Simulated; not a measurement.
Molecular dynamics, with input and output: AlPNH₇ (part 1 of 5)

AlPNH₇, computed with RKS r2SCAN/def2-SVP.

It belongs to a series of runs on one base structure; here: dynamics from the highest image of the converged band. Figures and captions count atoms from 1; the log counts them from 0 in places.

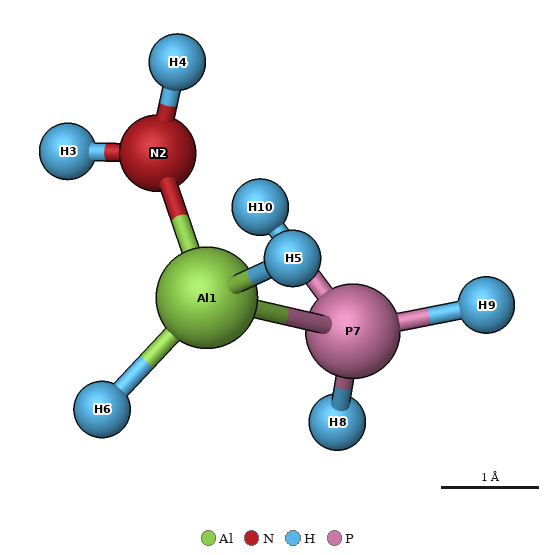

Fig. 1: The input geometry (ball-and-stick view, seen at a tilt; atoms are numbered from 1 in the order of the input). Sticks mark near contacts.

The input
```yaml
crystal:
  periodic: [false, false, false]
  atoms:
    - { symbol: Al, position_ang: [-0.092711, 0.225886, 0.163149] }
    - { symbol: "N", position_ang: [-0.062563, -0.243765, 2.020121] }
    - { symbol: H, position_ang: [-0.820663, -0.814276, 2.399781] }
    - { symbol: H, position_ang: [0.805287, -0.576026, 2.444901] }
    - { symbol: H, position_ang: [1.353824, 0.213714, -0.502456] }
    - { symbol: H, position_ang: [-1.436906, -0.222592, -0.563811] }
    - { symbol: P, position_ang: [-0.469669, 2.481624, 1.165466] }
    - { symbol: H, position_ang: [-1.698493, 3.180941, 1.244116] }
    - { symbol: H, position_ang: [0.473666, 3.530266, 1.290244] }
    - { symbol: H, position_ang: [-0.300673, 1.272329, 2.218791] }
basis:
  gaussian: { orbitals: def2-SVP }
hamiltonian:
  xc: r2scan
md:
  timestep: 0.5
  n_steps: 200
  ensemble: nve
  temperature: 300.0
  initial_velocities: maxwell_boltzmann
  seed: 9620
```

Run on 2 threads of Arm Neoverse V2, 24 GiB of memory available, shared host.

Run as:
```bash
dft run input.yaml --threads 2 --pin off --max-ram 3072MiB --backend cpu --events-out ev --progress --plain --runs-dir out
```

Log
```
Engine: dft, aarch64-unknown-linux-gnu
Functional definition: r2SCAN
  parameter k0 = 0.174
  parameter k1 = 0.065
  parameter a1 = 4.9479
  exchange = r2scan_x(k0 = k0, k1 = k1, a1 = a1)
  correlation = r2scan_c
978 factors; their error is unknown
mean field evaluation 1: about -17474.3559 eV, gradient 5.6e1 eV
mean field evaluation 2: about -17453.7922 eV, gradient 1.0e2 eV
mean field evaluation 4: about -17480.8454 eV, gradient 4.7e0 eV
mean field evaluation 8: about -17480.9248 eV, gradient 5.2e-2 eV
mean field evaluation 16: about -17480.8885 eV, gradient 9.7e-6 eV
mean field -17480.88853076 eV, -642.4108045336 hartree, gradient 9.7e-6 eV, S^2 0.000000; 0 other end points of the search recorded, 0 dependent functions left out
the calculation of the forces begins
reference -17480.88854265 eV, -642.4108049705 hartree; 21, 21 occupied and 64, 64 virtual orbitals, 978 factors
md step     0: t =     0.00 fs  T =   300.0 K  F+E_penalty+E_count = -17480.88853076 eV  E_kin = 0.310224 eV  conserved = -17480.57830676 eV  (26 SCF iters)
these checks for a lower state are left out or cut short: starts, cluster_reference, orbital_swaps, neighbouring_geometries, increment
978 factors; their error is unknown
mean field -17480.87946410 eV, -642.4104713400 hartree, gradient 1.7e-5 eV, S^2 0.000000; 0 other end points of the search recorded, 0 dependent functions left out
the calculation of the forces begins
reference -17480.87947600 eV, -642.4104717772 hartree; 21, 21 occupied and 64, 64 virtual orbitals, 978 factors
md step     1: t =     0.50 fs  T =   291.5 K  F+E_penalty+E_count = -17480.87946410 eV  E_kin = 0.301471 eV  conserved = -17480.57799356 eV  (28 SCF iters)
[... from here on the SCF iterations and repeated set-up lines of each step are left out, up to the last step ...]
md step     2: t =     1.00 fs  T =   269.5 K  F+E_penalty+E_count = -17480.85616311 eV  E_kin = 0.278701 eV  conserved = -17480.57746229 eV  (28 SCF iters)
md step     3: t =     1.50 fs  T =   241.5 K  F+E_penalty+E_count = -17480.82661576 eV  E_kin = 0.249698 eV  conserved = -17480.57691818 eV  (28 SCF iters)
md step     4: t =     2.00 fs  T =   215.4 K  F+E_penalty+E_count = -17480.79924592 eV  E_kin = 0.222739 eV  conserved = -17480.57650732 eV  (28 SCF iters)
md step     5: t =     2.50 fs  T =   197.5 K  F+E_penalty+E_count = -17480.78051272 eV  E_kin = 0.204201 eV  conserved = -17480.57631184 eV  (29 SCF iters)
md step     6: t =     3.00 fs  T =   190.6 K  F+E_penalty+E_count = -17480.77350807 eV  E_kin = 0.197144 eV  conserved = -17480.57636363 eV  (29 SCF iters)
md step     7: t =     3.50 fs  T =   194.1 K  F+E_penalty+E_count = -17480.77740768 eV  E_kin = 0.200756 eV  conserved = -17480.57665125 eV  (30 SCF iters)
md step     8: t =     4.00 fs  T =   203.6 K  F+E_penalty+E_count = -17480.78769100 eV  E_kin = 0.210579 eV  conserved = -17480.57711219 eV  (28 SCF iters)
md step     9: t =     4.50 fs  T =   212.4 K  F+E_penalty+E_count = -17480.79723323 eV  E_kin = 0.219617 eV  conserved = -17480.57761610 eV  (28 SCF iters)
md step    10: t =     5.00 fs  T =   213.2 K  F+E_penalty+E_count = -17480.79846635 eV  E_kin = 0.220503 eV  conserved = -17480.57796305 eV  (28 SCF iters)
md step    11: t =     5.50 fs  T =   201.7 K  F+E_penalty+E_count = -17480.78653863 eV  E_kin = 0.208603 eV  conserved = -17480.57793515 eV  (28 SCF iters)
md step    12: t =     6.00 fs  T =   179.0 K  F+E_penalty+E_count = -17480.76254876 eV  E_kin = 0.185114 eV  conserved = -17480.57743524 eV  (28 SCF iters)
md step    13: t =     6.50 fs  T =   152.9 K  F+E_penalty+E_count = -17480.73472459 eV  E_kin = 0.158072 eV  conserved = -17480.57665267 eV  (28 SCF iters)
md step    14: t =     7.00 fs  T =   134.6 K  F+E_penalty+E_count = -17480.71527621 eV  E_kin = 0.139225 eV  conserved = -17480.57605161 eV  (29 SCF iters)
md step    15: t =     7.50 fs  T =   132.8 K  F+E_penalty+E_count = -17480.71337814 eV  E_kin = 0.137325 eV  conserved = -17480.57605325 eV  (28 SCF iters)
md step    16: t =     8.00 fs  T =   147.3 K  F+E_penalty+E_count = -17480.72900434 eV  E_kin = 0.152347 eV  conserved = -17480.57665764 eV  (29 SCF iters)
md step    17: t =     8.50 fs  T =   169.7 K  F+E_penalty+E_count = -17480.75291922 eV  E_kin = 0.175470 eV  conserved = -17480.57744899 eV  (28 SCF iters)
md step    18: t =     9.00 fs  T =   188.4 K  F+E_penalty+E_count = -17480.77276752 eV  E_kin = 0.194797 eV  conserved = -17480.57797089 eV  (27 SCF iters)
md step    19: t =     9.50 fs  T =   195.3 K  F+E_penalty+E_count = -17480.77998122 eV  E_kin = 0.201946 eV  conserved = -17480.57803482 eV  (28 SCF iters)
md step    20: t =    10.00 fs  T =   188.8 K  F+E_penalty+E_count = -17480.77292204 eV  E_kin = 0.195196 eV  conserved = -17480.57772640 eV  (28 SCF iters)
md step    21: t =    10.50 fs  T =   172.7 K  F+E_penalty+E_count = -17480.75587117 eV  E_kin = 0.178624 eV  conserved = -17480.57724714 eV  (28 SCF iters)
md step    22: t =    11.00 fs  T =   154.0 K  F+E_penalty+E_count = -17480.73603943 eV  E_kin = 0.159255 eV  conserved = -17480.57678475 eV  (28 SCF iters)
md step    23: t =    11.50 fs  T =   139.4 K  F+E_penalty+E_count = -17480.72059853 eV  E_kin = 0.144134 eV  conserved = -17480.57646452 eV  (28 SCF iters)
md step    24: t =    12.00 fs  T =   133.7 K  F+E_penalty+E_count = -17480.71459431 eV  E_kin = 0.138242 eV  conserved = -17480.57635252 eV  (28 SCF iters)
md step    25: t =    12.50 fs  T =   138.6 K  F+E_penalty+E_count = -17480.71980325 eV  E_kin = 0.143333 eV  conserved = -17480.57646976 eV  (28 SCF iters)
md step    26: t =    13.00 fs  T =   152.4 K  F+E_penalty+E_count = -17480.73436529 eV  E_kin = 0.157568 eV  conserved = -17480.57679683 eV  (28 SCF iters)
md step    27: t =    13.50 fs  T =   170.1 K  F+E_penalty+E_count = -17480.75313594 eV  E_kin = 0.175872 eV  conserved = -17480.57726437 eV  (28 SCF iters)
md step    28: t =    14.00 fs  T =   184.9 K  F+E_penalty+E_count = -17480.76889370 eV  E_kin = 0.191159 eV  conserved = -17480.57773490 eV  (28 SCF iters)
md step    29: t =    14.50 fs  T =   190.1 K  F+E_penalty+E_count = -17480.77460604 eV  E_kin = 0.196600 eV  conserved = -17480.57800604 eV  (28 SCF iters)
md step    30: t =    15.00 fs  T =   182.5 K  F+E_penalty+E_count = -17480.76659961 eV  E_kin = 0.188725 eV  conserved = -17480.57787471 eV  (28 SCF iters)
md step    31: t =    15.50 fs  T =   164.6 K  F+E_penalty+E_count = -17480.74752376 eV  E_kin = 0.170236 eV  conserved = -17480.57728812 eV  (28 SCF iters)
md step    32: t =    16.00 fs  T =   145.4 K  F+E_penalty+E_count = -17480.72684669 eV  E_kin = 0.150356 eV  conserved = -17480.57649111 eV  (28 SCF iters)
md step    33: t =    16.50 fs  T =   136.3 K  F+E_penalty+E_count = -17480.71691838 eV  E_kin = 0.140955 eV  conserved = -17480.57596363 eV  (28 SCF iters)
md step    34: t =    17.00 fs  T =   144.8 K  F+E_penalty+E_count = -17480.72578687 eV  E_kin = 0.149719 eV  conserved = -17480.57606813 eV  (28 SCF iters)
md step    35: t =    17.50 fs  T =   169.4 K  F+E_penalty+E_count = -17480.75188938 eV  E_kin = 0.175163 eV  conserved = -17480.57672618 eV  (28 SCF iters)
md step    36: t =    18.00 fs  T =   200.8 K  F+E_penalty+E_count = -17480.78518464 eV  E_kin = 0.207686 eV  conserved = -17480.57749856 eV  (28 SCF iters)
md step    37: t =    18.50 fs  T =   227.9 K  F+E_penalty+E_count = -17480.81360501 eV  E_kin = 0.235638 eV  conserved = -17480.57796662 eV  (28 SCF iters)
md step    38: t =    19.00 fs  T =   243.2 K  F+E_penalty+E_count = -17480.82944493 eV  E_kin = 0.251460 eV  conserved = -17480.57798485 eV  (28 SCF iters)
md step    39: t =    19.50 fs  T =   245.8 K  F+E_penalty+E_count = -17480.83185360 eV  E_kin = 0.254200 eV  conserved = -17480.57765362 eV  (29 SCF iters)
md step    40: t =    20.00 fs  T =   240.2 K  F+E_penalty+E_count = -17480.82556191 eV  E_kin = 0.248394 eV  conserved = -17480.57716776 eV  (29 SCF iters)
md step    41: t =    20.50 fs  T =   233.3 K  F+E_penalty+E_count = -17480.81796033 eV  E_kin = 0.241255 eV  conserved = -17480.57670540 eV  (29 SCF iters)
md step    42: t =    21.00 fs  T =   232.0 K  F+E_penalty+E_count = -17480.81626300 eV  E_kin = 0.239873 eV  conserved = -17480.57638964 eV  (28 SCF iters)
md step    43: t =    21.50 fs  T =   241.0 K  F+E_penalty+E_count = -17480.82546375 eV  E_kin = 0.249174 eV  conserved = -17480.57629015 eV  (28 SCF iters)
md step    44: t =    22.00 fs  T =   261.8 K  F+E_penalty+E_count = -17480.84714806 eV  E_kin = 0.270715 eV  conserved = -17480.57643274 eV  (28 SCF iters)
md step    45: t =    22.50 fs  T =   292.3 K  F+E_penalty+E_count = -17480.87906427 eV  E_kin = 0.302265 eV  conserved = -17480.57679912 eV  (28 SCF iters)
md step    46: t =    23.00 fs  T =   327.0 K  F+E_penalty+E_count = -17480.91547486 eV  E_kin = 0.338163 eV  conserved = -17480.57731228 eV  (28 SCF iters)
md step    47: t =    23.50 fs  T =   358.4 K  F+E_penalty+E_count = -17480.94848241 eV  E_kin = 0.370662 eV  conserved = -17480.57782062 eV  (28 SCF iters)
md step    48: t =    24.00 fs  T =   379.5 K  F+E_penalty+E_count = -17480.97051350 eV  E_kin = 0.392407 eV  conserved = -17480.57810691 eV  (28 SCF iters)
md step    49: t =    24.50 fs  T =   386.5 K  F+E_penalty+E_count = -17480.97769065 eV  E_kin = 0.399721 eV  conserved = -17480.57796932 eV  (28 SCF iters)
md step    50: t =    25.00 fs  T =   382.3 K  F+E_penalty+E_count = -17480.97274928 eV  E_kin = 0.395366 eV  conserved = -17480.57738374 eV  (28 SCF iters)
md step    51: t =    25.50 fs  T =   375.7 K  F+E_penalty+E_count = -17480.96509785 eV  E_kin = 0.388463 eV  conserved = -17480.57663471 eV  (28 SCF iters)
md step    52: t =    26.00 fs  T =   377.3 K  F+E_penalty+E_count = -17480.96632625 eV  E_kin = 0.390123 eV  conserved = -17480.57620374 eV  (28 SCF iters)
md step    53: t =    26.50 fs  T =   393.3 K  F+E_penalty+E_count = -17480.98304580 eV  E_kin = 0.406655 eV  conserved = -17480.57639081 eV  (28 SCF iters)
md step    54: t =    27.00 fs  T =   421.1 K  F+E_penalty+E_count = -17481.01248782 eV  E_kin = 0.435440 eV  conserved = -17480.57704775 eV  (27 SCF iters)
md step    55: t =    27.50 fs  T =   451.5 K  F+E_penalty+E_count = -17481.04461139 eV  E_kin = 0.466874 eV  conserved = -17480.57773712 eV  (27 SCF iters)
md step    56: t =    28.00 fs  T =   474.3 K  F+E_penalty+E_count = -17481.06858145 eV  E_kin = 0.490488 eV  conserved = -17480.57809356 eV  (28 SCF iters)
md step    57: t =    28.50 fs  T =   483.9 K  F+E_penalty+E_count = -17481.07840930 eV  E_kin = 0.500391 eV  conserved = -17480.57801842 eV  (28 SCF iters)
md step    58: t =    29.00 fs  T =   480.7 K  F+E_penalty+E_count = -17481.07471712 eV  E_kin = 0.497084 eV  conserved = -17480.57763297 eV  (27 SCF iters)
md step    59: t =    29.50 fs  T =   470.0 K  F+E_penalty+E_count = -17481.06313355 eV  E_kin = 0.486008 eV  conserved = -17480.57712594 eV  (28 SCF iters)
md step    60: t =    30.00 fs  T =   459.1 K  F+E_penalty+E_count = -17481.05141860 eV  E_kin = 0.474755 eV  conserved = -17480.57666369 eV  (28 SCF iters)
md step    61: t =    30.50 fs  T =   454.9 K  F+E_penalty+E_count = -17481.04677842 eV  E_kin = 0.470412 eV  conserved = -17480.57636685 eV  (28 SCF iters)
md step    62: t =    31.00 fs  T =   461.9 K  F+E_penalty+E_count = -17481.05389650 eV  E_kin = 0.477599 eV  conserved = -17480.57629796 eV  (28 SCF iters)
md step    63: t =    31.50 fs  T =   481.0 K  F+E_penalty+E_count = -17481.07384057 eV  E_kin = 0.497362 eV  conserved = -17480.57647842 eV  (28 SCF iters)
md step    64: t =    32.00 fs  T =   509.5 K  F+E_penalty+E_count = -17481.10372550 eV  E_kin = 0.526842 eV  conserved = -17480.57688379 eV  (28 SCF iters)
md step    65: t =    32.50 fs  T =   541.3 K  F+E_penalty+E_count = -17481.13720087 eV  E_kin = 0.559782 eV  conserved = -17480.57741879 eV  (28 SCF iters)
md step    66: t =    33.00 fs  T =   568.8 K  F+E_penalty+E_count = -17481.16606824 eV  E_kin = 0.588163 eV  conserved = -17480.57790568 eV  (28 SCF iters)
md step    67: t =    33.50 fs  T =   585.1 K  F+E_penalty+E_count = -17481.18311988 eV  E_kin = 0.605002 eV  conserved = -17480.57811834 eV  (28 SCF iters)
md step    68: t =    34.00 fs  T =   587.7 K  F+E_penalty+E_count = -17481.18562519 eV  E_kin = 0.607748 eV  conserved = -17480.57787743 eV  (28 SCF iters)
md step    69: t =    34.50 fs  T =   580.9 K  F+E_penalty+E_count = -17481.17787749 eV  E_kin = 0.600661 eV  conserved = -17480.57721604 eV  (28 SCF iters)
md step    70: t =    35.00 fs  T =   574.3 K  F+E_penalty+E_count = -17481.17037962 eV  E_kin = 0.593901 eV  conserved = -17480.57647821 eV  (28 SCF iters)
md step    71: t =    35.50 fs  T =   578.6 K  F+E_penalty+E_count = -17481.17450968 eV  E_kin = 0.598369 eV  conserved = -17480.57614101 eV  (28 SCF iters)
md step    72: t =    36.00 fs  T =   598.6 K  F+E_penalty+E_count = -17481.19544393 eV  E_kin = 0.619013 eV  conserved = -17480.57643074 eV  (28 SCF iters)
md step    73: t =    36.50 fs  T =   630.2 K  F+E_penalty+E_count = -17481.22882745 eV  E_kin = 0.651697 eV  conserved = -17480.57713065 eV  (28 SCF iters)
md step    74: t =    37.00 fs  T =   663.5 K  F+E_penalty+E_count = -17481.26391212 eV  E_kin = 0.686116 eV  conserved = -17480.57779629 eV  (28 SCF iters)
md step    75: t =    37.50 fs  T =   688.6 K  F+E_penalty+E_count = -17481.29017195 eV  E_kin = 0.712066 eV  conserved = -17480.57810595 eV  (28 SCF iters)
md step    76: t =    38.00 fs  T =   700.5 K  F+E_penalty+E_count = -17481.30234078 eV  E_kin = 0.724338 eV  conserved = -17480.57800291 eV  (28 SCF iters)
md step    77: t =    38.50 fs  T =   700.1 K  F+E_penalty+E_count = -17481.30155826 eV  E_kin = 0.723940 eV  conserved = -17480.57761841 eV  (28 SCF iters)
md step    78: t =    39.00 fs  T =   692.8 K  F+E_penalty+E_count = -17481.29353873 eV  E_kin = 0.716398 eV  conserved = -17480.57714025 eV  (28 SCF iters)
md step    79: t =    39.50 fs  T =   685.6 K  F+E_penalty+E_count = -17481.28567883 eV  E_kin = 0.708947 eV  conserved = -17480.57673185 eV  (28 SCF iters)
md step    80: t =    40.00 fs  T =   684.6 K  F+E_penalty+E_count = -17481.28442021 eV  E_kin = 0.707915 eV  conserved = -17480.57650490 eV  (28 SCF iters)
md step    81: t =    40.50 fs  T =   693.2 K  F+E_penalty+E_count = -17481.29338644 eV  E_kin = 0.716867 eV  conserved = -17480.57651930 eV  (28 SCF iters)
md step    82: t =    41.00 fs  T =   711.3 K  F+E_penalty+E_count = -17481.31237682 eV  E_kin = 0.735592 eV  conserved = -17480.57678436 eV  (28 SCF iters)
md step    83: t =    41.50 fs  T =   734.9 K  F+E_penalty+E_count = -17481.33723764 eV  E_kin = 0.759988 eV  conserved = -17480.57724975 eV  (28 SCF iters)
md step    84: t =    42.00 fs  T =   757.2 K  F+E_penalty+E_count = -17481.36074895 eV  E_kin = 0.782961 eV  conserved = -17480.57778816 eV  (28 SCF iters)
md step    85: t =    42.50 fs  T =   770.3 K  F+E_penalty+E_count = -17481.37474477 eV  E_kin = 0.796554 eV  conserved = -17480.57819109 eV  (28 SCF iters)
md step    86: t =    43.00 fs  T =   769.0 K  F+E_penalty+E_count = -17481.37341683 eV  E_kin = 0.795195 eV  conserved = -17480.57822197 eV  (28 SCF iters)
md step    87: t =    43.50 fs  T =   753.4 K  F+E_penalty+E_count = -17481.35684665 eV  E_kin = 0.779084 eV  conserved = -17480.57776304 eV  (28 SCF iters)
md step    88: t =    44.00 fs  T =   730.6 K  F+E_penalty+E_count = -17481.33253278 eV  E_kin = 0.755548 eV  conserved = -17480.57698438 eV  (28 SCF iters)
md step    89: t =    44.50 fs  T =   712.0 K  F+E_penalty+E_count = -17481.31255556 eV  E_kin = 0.736216 eV  conserved = -17480.57633918 eV  (28 SCF iters)
md step    90: t =    45.00 fs  T =   706.4 K  F+E_penalty+E_count = -17481.30674296 eV  E_kin = 0.730492 eV  conserved = -17480.57625053 eV  (28 SCF iters)
md step    91: t =    45.50 fs  T =   715.3 K  F+E_penalty+E_count = -17481.31645363 eV  E_kin = 0.739707 eV  conserved = -17480.57674677 eV  (28 SCF iters)
md step    92: t =    46.00 fs  T =   731.7 K  F+E_penalty+E_count = -17481.33413347 eV  E_kin = 0.756676 eV  conserved = -17480.57745781 eV  (28 SCF iters)
md step    93: t =    46.50 fs  T =   745.4 K  F+E_penalty+E_count = -17481.34872186 eV  E_kin = 0.770764 eV  conserved = -17480.57795753 eV  (28 SCF iters)
md step    94: t =    47.00 fs  T =   748.5 K  F+E_penalty+E_count = -17481.35210322 eV  E_kin = 0.774057 eV  conserved = -17480.57804637 eV  (28 SCF iters)
md step    95: t =    47.50 fs  T =   739.4 K  F+E_penalty+E_count = -17481.34238232 eV  E_kin = 0.764611 eV  conserved = -17480.57777141 eV  (28 SCF iters)
md step    96: t =    48.00 fs  T =   721.5 K  F+E_penalty+E_count = -17481.32341571 eV  E_kin = 0.746113 eV  conserved = -17480.57730278 eV  (28 SCF iters)
md step    97: t =    48.50 fs  T =   701.6 K  F+E_penalty+E_count = -17481.30229184 eV  E_kin = 0.725470 eV  conserved = -17480.57682197 eV  (28 SCF iters)
md step    98: t =    49.00 fs  T =   686.6 K  F+E_penalty+E_count = -17481.28647082 eV  E_kin = 0.710000 eV  conserved = -17480.57647054 eV  (28 SCF iters)
md step    99: t =    49.50 fs  T =   681.9 K  F+E_penalty+E_count = -17481.28146855 eV  E_kin = 0.705130 eV  conserved = -17480.57633900 eV  (28 SCF iters)
md step   100: t =    50.00 fs  T =   689.4 K  F+E_penalty+E_count = -17481.28934946 eV  E_kin = 0.712883 eV  conserved = -17480.57646678 eV  (28 SCF iters)
md step   101: t =    50.50 fs  T =   707.1 K  F+E_penalty+E_count = -17481.30807898 eV  E_kin = 0.731241 eV  conserved = -17480.57683801 eV  (28 SCF iters)
md step   102: t =    51.00 fs  T =   729.6 K  F+E_penalty+E_count = -17481.33183045 eV  E_kin = 0.754464 eV  conserved = -17480.57736615 eV  (28 SCF iters)
md step   103: t =    51.50 fs  T =   749.0 K  F+E_penalty+E_count = -17481.35245532 eV  E_kin = 0.774574 eV  conserved = -17480.57788104 eV  (28 SCF iters)
md step   104: t =    52.00 fs  T =   758.2 K  F+E_penalty+E_count = -17481.36223109 eV  E_kin = 0.784078 eV  conserved = -17480.57815275 eV  (28 SCF iters)
md step   105: t =    52.50 fs  T =   753.7 K  F+E_penalty+E_count = -17481.35739952 eV  E_kin = 0.779407 eV  conserved = -17480.57799252 eV  (28 SCF iters)
md step   106: t =    53.00 fs  T =   738.3 K  F+E_penalty+E_count = -17481.34086919 eV  E_kin = 0.763449 eV  conserved = -17480.57741996 eV  (28 SCF iters)
md step   107: t =    53.50 fs  T =   720.4 K  F+E_penalty+E_count = -17481.32167016 eV  E_kin = 0.744922 eV  conserved = -17480.57674809 eV  (28 SCF iters)
md step   108: t =    54.00 fs  T =   709.5 K  F+E_penalty+E_count = -17481.31012378 eV  E_kin = 0.733711 eV  conserved = -17480.57641269 eV  (28 SCF iters)
md step   109: t =    54.50 fs  T =   710.5 K  F+E_penalty+E_count = -17481.31137403 eV  E_kin = 0.734752 eV  conserved = -17480.57662199 eV  (28 SCF iters)
md step   110: t =    55.00 fs  T =   720.5 K  F+E_penalty+E_count = -17481.32229043 eV  E_kin = 0.745097 eV  conserved = -17480.57719319 eV  (28 SCF iters)
md step   111: t =    55.50 fs  T =   731.4 K  F+E_penalty+E_count = -17481.33407275 eV  E_kin = 0.756323 eV  conserved = -17480.57775016 eV  (28 SCF iters)
```

Timing: the r2SCAN/def2-SVP dynamics run behind this (10 atoms in its input) needed 7 min of wall time on 2 threads of Arm Neoverse V2. The machine was shared with other jobs. The program was a development build.
